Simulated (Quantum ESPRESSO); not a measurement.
# Bands of BN along high-symmetry lines

A single layer of BN with a hexagonal cell, flat; a = 2.511 Å in the plane. The bands below were calculated in Quantum ESPRESSO with the PBE functional (a plane-wave cutoff of 980 eV). Dots are the computed points. Zero is the top of the valence band.

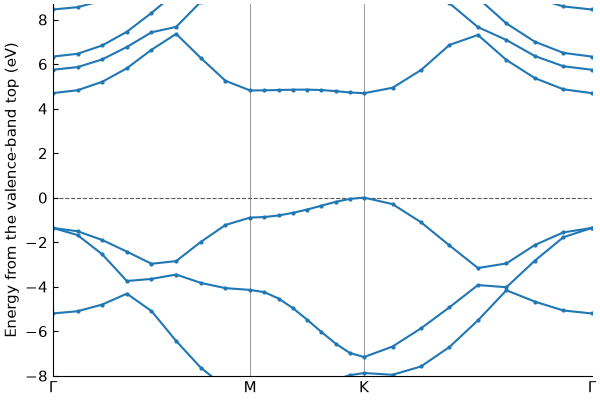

Both band edges lie at K on this path. The smallest gap on the path, 4.69 eV, is a vertical one to within 0.01 eV. PBE as a rule gives too small a gap, so the measured one is probably larger.

Measured cost of this study's runs, whether or not they are used above (Quantum ESPRESSO's pw.x, PBE, BN, 2 atoms, cutoff 72 Ry), all on 8 MPI ranks of Arm Neoverse V2, shared host:

| run | k-mesh | wall time |
| --- | --- | --- |
| SCF | 15×15×1 | 3.9 s |
| bands at fixed density | – | 2.2 s |

Each time is that of one step. Some steps read the files of earlier runs, which need not all be listed here.

[This study's Quantum ESPRESSO runs used version 7.5.]
